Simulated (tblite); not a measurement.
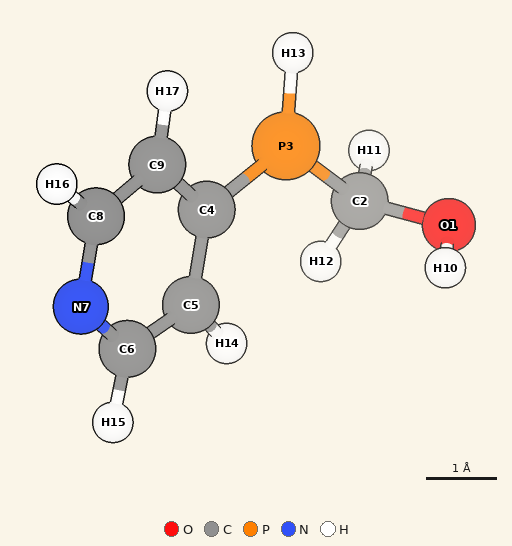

Figure 1. The starting structure (ball-and-stick view, seen at a tilt; atoms are numbered from 1 in the order of the input).

Run report: C₆H₈NOP, saddle-point search

The run: saddle-point search of C₆H₈NOP. Method and program: GFN2-xTB saddle search (eigenvector following) and harmonic vibrations, gas phase (tblite 0.8.0).

**The input**
```
{"job": {"xc": "GFN2-xTB", "basis": "xTB", "kind": "saddle"}, "charge": 0, "multiplicity": 1}
O      2.618546    -2.129597     0.885967
C      2.055685    -1.789955    -0.341966
P      1.518563    -0.025636    -0.481821
C     -0.134837     0.485527    -0.169028
C     -1.158482    -0.421880     0.129533
C     -2.423954     0.079407     0.362745
N     -2.730707     1.366795     0.331219
C     -1.757303     2.221092     0.046685
C     -0.455476     1.848144    -0.209630
H      1.989121    -1.964291     1.598732
H      2.834179    -1.955327    -1.090305
H      1.181534    -2.412390    -0.588692
H      2.423060     0.924168    -0.830295
H     -0.974272    -1.486080     0.169387
H     -3.245088    -0.588413     0.591902
H     -2.043901     3.265053     0.029937
H      0.303334     2.583384    -0.434370
```

The first line tells a small driver script what to run in tblite; the rest is the geometry in Å.

Run as:
```bash
OMP_NUM_THREADS=1 python <driver script> task.json out
```

**Output**
```
step      E/eV     max force
  0    -716.70135   0.1134
  1    -716.70455   0.0345
  2    -716.70490   0.0168
  3    -716.70492   0.0030
lowest wavenumbers (cm-1): -712.9 37.8 71.7 135.3 169.9 255.3
```

**Trajectory as extended XYZ (Å, eV, eV/Å), 4 frames, from step=0 to step=3**
```
17
Properties=species:S:1:pos:R:3:forces:R:3 step=0 energy=-716.70135
O     2.6185   -2.1296    0.8860    0.0040  -0.0070   0.0080
C     2.0557   -1.7900   -0.3420    0.0150  -0.0010   0.0200
P     1.5186   -0.0256   -0.4818   -0.0280  -0.0140  -0.1090
C    -0.1348    0.4855   -0.1690    0.0020   0.0120   0.0370
C    -1.1585   -0.4219    0.1295   -0.0050   0.0020  -0.0020
C    -2.4240    0.0794    0.3627    0.0070   0.0040   0.0120
N    -2.7307    1.3668    0.3312   -0.0080  -0.0010  -0.0170
C    -1.7573    2.2211    0.0467    0.0020   0.0000   0.0090
C    -0.4555    1.8481   -0.2096   -0.0060   0.0040  -0.0120
H     1.9891   -1.9643    1.5987   -0.0170  -0.0140   0.0010
H     2.8342   -1.9553   -1.0903   -0.0080   0.0020  -0.0280
H     1.1815   -2.4124   -0.5887    0.0000  -0.0010   0.0240
H     2.4231    0.9242   -0.8303    0.0200   0.0190   0.0580
H    -0.9743   -1.4861    0.1694    0.0150   0.0040   0.0060
H    -3.2451   -0.5884    0.5919    0.0100   0.0000   0.0020
H    -2.0439    3.2651    0.0299   -0.0020  -0.0090  -0.0030
H     0.3033    2.5834   -0.4344   -0.0010  -0.0020  -0.0050
17
Properties=species:S:1:pos:R:3:forces:R:3 step=1 energy=-716.70455
O     2.6135   -2.1735    0.8544   -0.0300   0.0110  -0.0130
C     2.0434   -1.7856   -0.3566    0.0040   0.0030   0.0170
P     1.5352   -0.0062   -0.4371    0.0110  -0.0140  -0.0050
C    -0.1246    0.5009   -0.1525   -0.0030   0.0180   0.0020
C    -1.1378   -0.4125    0.1633   -0.0040  -0.0010   0.0020
C    -2.4110    0.0767    0.3776    0.0010   0.0200  -0.0020
N    -2.7359    1.3589    0.3090    0.0110  -0.0250  -0.0010
C    -1.7716    2.2190    0.0111   -0.0020  -0.0010  -0.0010
C    -0.4630    1.8580   -0.2287    0.0010  -0.0140   0.0010
H     1.9847   -2.0414    1.5757    0.0150  -0.0050  -0.0250
H     2.8061   -1.9462   -1.1227   -0.0060   0.0050   0.0060
H     1.1515   -2.3812   -0.6072    0.0120   0.0110   0.0090
H     2.4556    0.9465   -0.7384   -0.0110  -0.0120   0.0090
H    -0.9367   -1.4726    0.2348   -0.0030   0.0210   0.0010
H    -3.2229   -0.5971    0.6216    0.0030   0.0070  -0.0010
H    -2.0733    3.2582   -0.0357    0.0040  -0.0180  -0.0020
H     0.2867    2.5979   -0.4684   -0.0030  -0.0060   0.0010
17
Properties=species:S:1:pos:R:3:forces:R:3 step=2 energy=-716.70490
O     2.6230   -2.1852    0.8402   -0.0140   0.0060  -0.0070
C     2.0436   -1.7847   -0.3615    0.0070   0.0010   0.0060
P     1.5356   -0.0052   -0.4228    0.0110   0.0010  -0.0010
C    -0.1250    0.5022   -0.1439   -0.0010   0.0080  -0.0010
C    -1.1384   -0.4096    0.1752   -0.0050  -0.0010   0.0010
C    -2.4131    0.0796    0.3802    0.0020   0.0080  -0.0010
N    -2.7394    1.3603    0.2989    0.0030  -0.0130   0.0000
C    -1.7748    2.2191   -0.0012    0.0020   0.0020   0.0000
C    -0.4645    1.8579   -0.2314   -0.0020  -0.0040   0.0010
H     1.9995   -2.0622    1.5671    0.0070  -0.0020  -0.0110
H     2.7995   -1.9389   -1.1358   -0.0050   0.0020   0.0070
H     1.1488   -2.3759   -0.6103    0.0010   0.0010   0.0030
H     2.4586    0.9504   -0.7058   -0.0080  -0.0090   0.0030
H    -0.9360   -1.4684    0.2570   -0.0020   0.0070   0.0000
H    -3.2250   -0.5929    0.6270   -0.0010   0.0010   0.0000
H    -2.0778    3.2569   -0.0592    0.0030  -0.0080   0.0000
H     0.2853    2.5967   -0.4737    0.0010  -0.0010   0.0000
17
Properties=species:S:1:pos:R:3:forces:R:3 step=3 energy=-716.70492
O     2.6206   -2.1871    0.8387    0.0000   0.0000   0.0000
C     2.0432   -1.7838   -0.3624   -0.0020   0.0010   0.0020
P     1.5365   -0.0042   -0.4214    0.0000   0.0000  -0.0010
C    -0.1242    0.5029   -0.1428   -0.0010   0.0010   0.0010
C    -1.1371   -0.4091    0.1777    0.0000   0.0000   0.0000
C    -2.4121    0.0793    0.3817    0.0000   0.0010   0.0000
N    -2.7393    1.3594    0.2980    0.0010  -0.0010   0.0000
C    -1.7752    2.2185   -0.0032    0.0000   0.0000   0.0000
C    -0.4646    1.8581   -0.2325    0.0000  -0.0010   0.0000
H     1.9961   -2.0664    1.5648    0.0000   0.0000  -0.0010
H     2.7998   -1.9367   -1.1358    0.0010   0.0000  -0.0010
H     1.1482   -2.3739   -0.6133    0.0000   0.0010   0.0000
H     2.4599    0.9509   -0.7015    0.0000  -0.0010   0.0000
H    -0.9340   -1.4674    0.2614    0.0000   0.0010   0.0000
H    -3.2236   -0.5933    0.6297    0.0000   0.0010   0.0000
H    -2.0789    3.2558   -0.0632    0.0000  -0.0010   0.0000
H     0.2847    2.5970   -0.4759    0.0000  -0.0010   0.0000
```

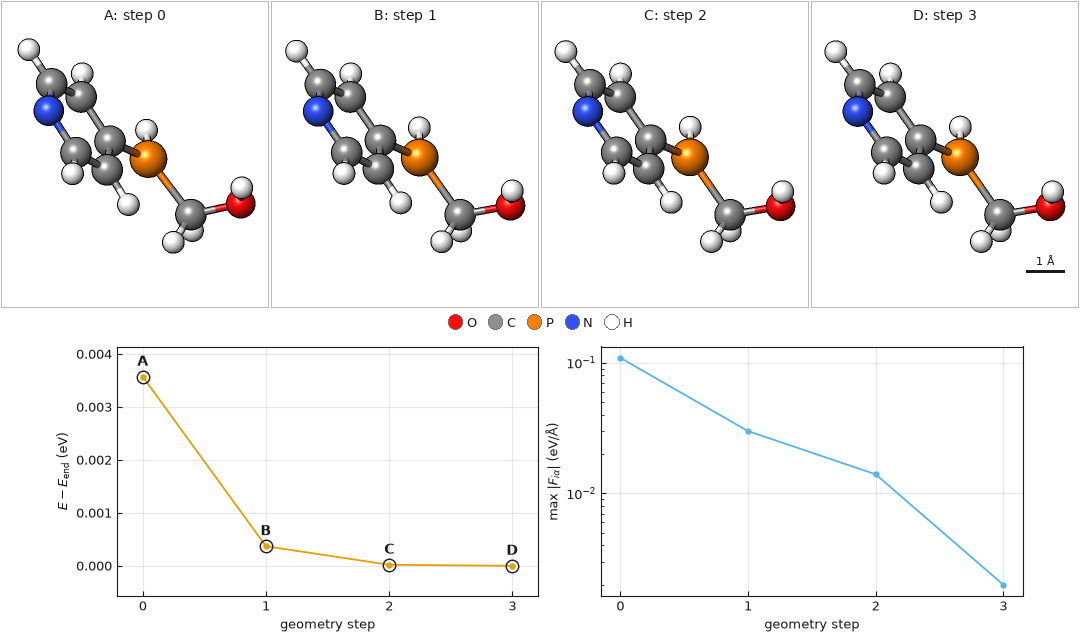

Figure 2. Frames of the saddle-point search (ball-and-stick view, seen at a tilt) above the curves, on which the letters mark them (steps are counted from 0).

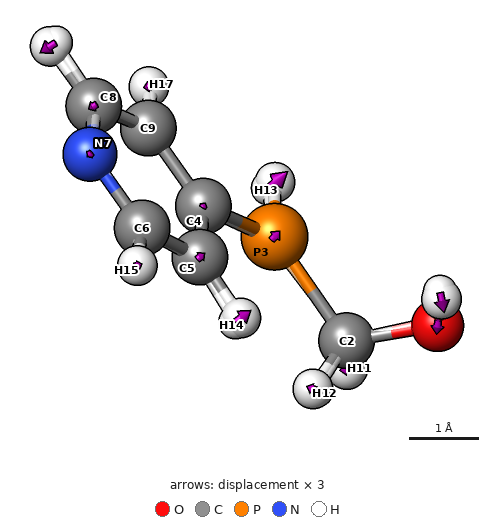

Figure 3. Start (faint) and end (solid) with the displacements as pink arrows, magnified 3 times (ball-and-stick view, seen at a tilt). The two geometries are laid on each other by the best rigid fit. H13 moves most after the best rigid fit: 0.14 Å. Largest moves by element: H 0.14 Å, O 0.07 Å, P 0.07 Å, C 0.05 Å, N 0.04 Å. Over 3 geometry steps the energy falls by 0.004 eV. The largest force component goes from 0.11 to 0.002 eV/Å. (Atoms are counted from 1 in the order of the input.)

**Results in brief**

| quantity | value |
| --- | --- |
| outcome | converged |
| total energy | −716.7049 eV |
| point group | C1 |
| hardware | 1 CPU thread, shared host |
| wall time | 5.8 s |
| peak memory | 0.19 GiB |

Hardware used: one thread of Arm Neoverse N1. The machine was shared with other jobs.
